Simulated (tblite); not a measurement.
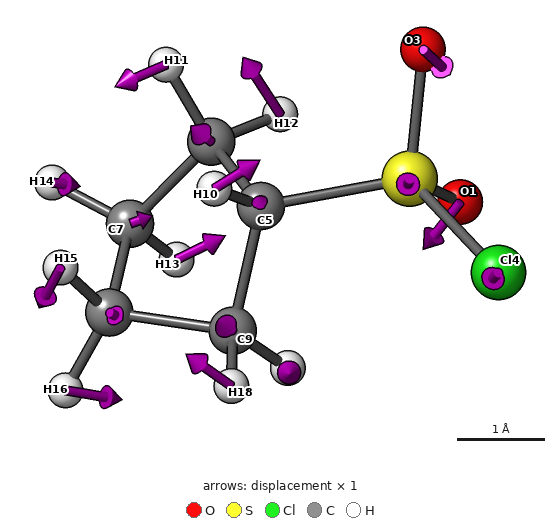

This is a relaxation of C5H9ClO2S. The starting structure is drawn; purple arrows show the displacements, at their true length. The two geometries are superimposed by the best rigid fit.

The picture is a ball-and-stick view, seen at a tilt.

The calculation used GFN2-xTB geometry optimisation, gas phase in tblite. 

> What happened in the run?

The largest move after the best rigid fit is that of an H atom, 1.01 Å. Largest moves by element: H 1.01 Å, O 0.81 Å, S 0.50 Å, Cl 0.48 Å, C 0.45 Å. Among the contacts that change: O–S 1.536 → 1.428 Å, O–S 1.491 → 1.427 Å, C–S 1.754 → 1.817 Å, C–H 1.130 → 1.089 Å. Among the angles between lasting bonds that change: Cl–S–C 114.8° → 101.0°, C–C–H 104.4° → 116.2°, S–C–H 114.7° → 104.1°. Among other motions, torsion angles change about C–C by about 50°, C–C by about 45°, C–C by about 30°. Over 116 geometry steps the energy falls by 111.2 kJ/mol.

Timing: the GFN2-xTB geometry optimisation behind this (18 atoms in its input) took 0.89 s of wall time on one thread of Arm Neoverse V2, with a peak memory of 0.18 GiB. The host was shared, so the time is rough.
